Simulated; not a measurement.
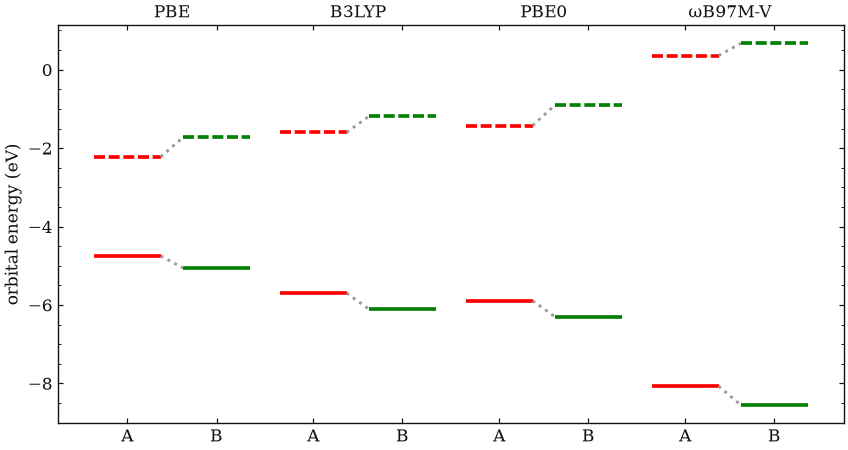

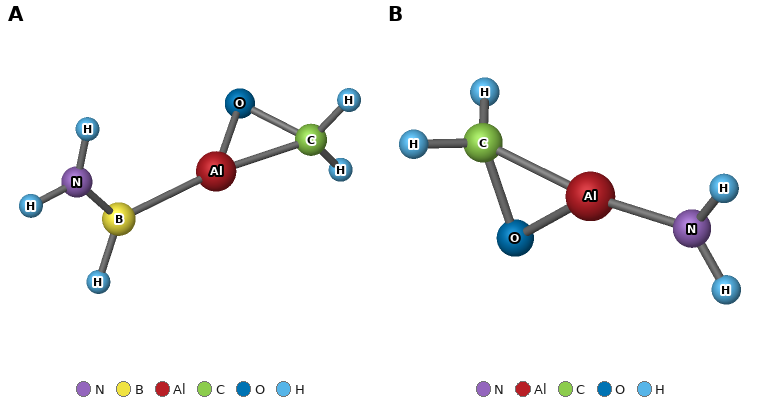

One change: A, CH₅AlBNO (SMILES N[BH][Al]1[CH2][O]1), becomes B, CH₄AlNO (SMILES [NH2][Al]1[CH2][O]1). BNH₃ (bound through B) on Al is replaced by NH₂. HOMO (solid) and LUMO (dashed) computed in def2-TZVPP at PBE0-D4/def2-TZVP geometries, both minima by their frequencies, gas phase. Empty levels above zero depend strongly on the basis.

Q: What does the change do to HOMO and LUMO?

A: PBE: the HOMO falls by 0.31 eV, the LUMO rises by 0.50 eV, and the separation goes from 2.53 to 3.33 eV. B3LYP: the HOMO falls by 0.41 eV, the LUMO rises by 0.41 eV, and the separation goes from 4.10 to 4.92 eV. PBE0: the HOMO falls by 0.41 eV, the LUMO rises by 0.52 eV, and the separation goes from 4.47 to 5.40 eV. ωB97M-V: the HOMO falls by 0.48 eV, the LUMO rises by 0.31 eV, and the separation goes from 8.44 to 9.23 eV.

Q: Do the functionals agree on the effect?

A: They agree on the direction for both levels; the HOMO shift lies between −0.48 and −0.31 eV and the LUMO shift between 0.31 and 0.52 eV, while the separations themselves differ by up to 5.9 eV between functionals.

Known limits of this run: one conformer of each flexible molecule.
